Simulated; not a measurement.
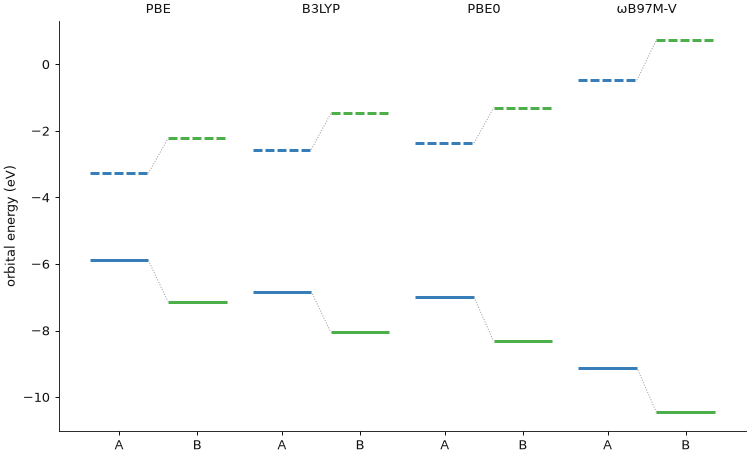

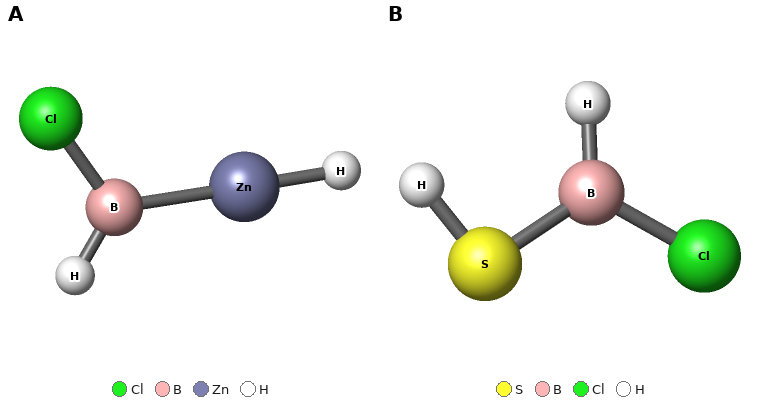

One change: A, ZnBH₂Cl (SMILES Cl[BH][ZnH]), becomes B, BH₂SCl (SMILES SBCl). ZnH on B is replaced by SH. HOMO (solid) and LUMO (dashed) computed in def2-TZVPP at PBE0-D4/def2-TZVP geometries, both minima by their frequencies, gas phase. Empty levels above zero depend strongly on the basis.

What does the change do to HOMO and LUMO?

Answer. PBE: the HOMO falls by 1.24 eV, the LUMO rises by 1.05 eV, and the separation goes from 2.62 to 4.90 eV. B3LYP: the HOMO falls by 1.23 eV, the LUMO rises by 1.08 eV, and the separation goes from 4.27 to 6.58 eV. PBE0: the HOMO falls by 1.32 eV, the LUMO rises by 1.06 eV, and the separation goes from 4.64 to 7.02 eV. ωB97M-V: the HOMO falls by 1.34 eV, the LUMO rises by 1.22 eV, and the separation goes from 8.64 to 11.20 eV.

Do the functionals agree on the effect?

Answer. They agree on the direction for both levels; the HOMO shift lies between −1.34 and −1.23 eV and the LUMO shift between 1.05 and 1.22 eV, while the separations themselves differ by up to 6.3 eV between functionals.
